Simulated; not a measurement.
# OsO₂: electron bands, by shell

A single layer of OsO₂ with a hexagonal cell, 2.6 Å from its lowest to its highest nuclei, with a = 2.736 Å in the plane. Computed with PBEsol (a plane-wave cutoff of 420 eV and 12 × 12 × 1 k-points). The size of the dots shows how much of each state lies on each shell, as shares of the weight projected on atoms.

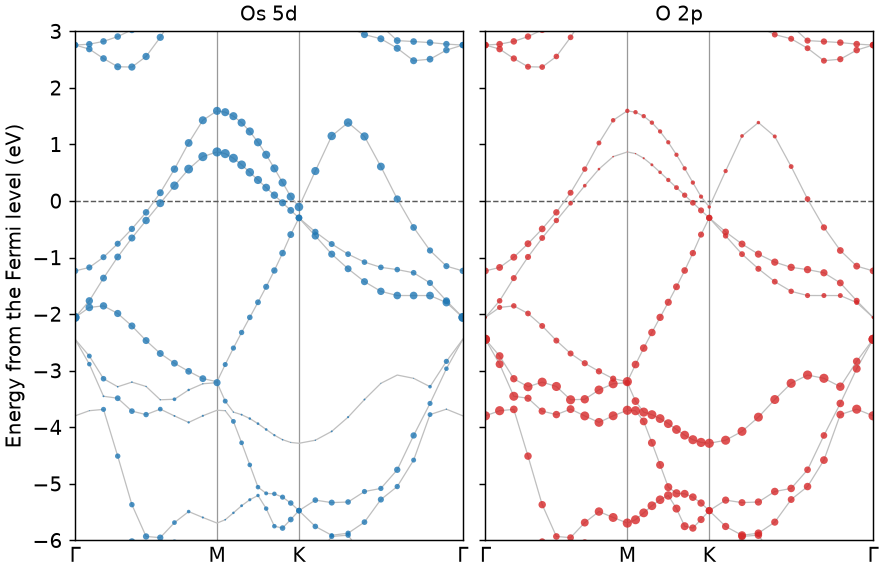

Within 0.3 eV of the Fermi level the states on these lines have 66 % of their weight on Os 5d and 34 % on O 2p. Spin–orbit coupling is left out.

Cost of the run (SCF and bands, PBEsol, OsO2, 3 atoms, k-mesh 12×12×1, cutoff 420 eV): 5.6 s of wall time on 4 threads of Arm Neoverse V1, shared host.
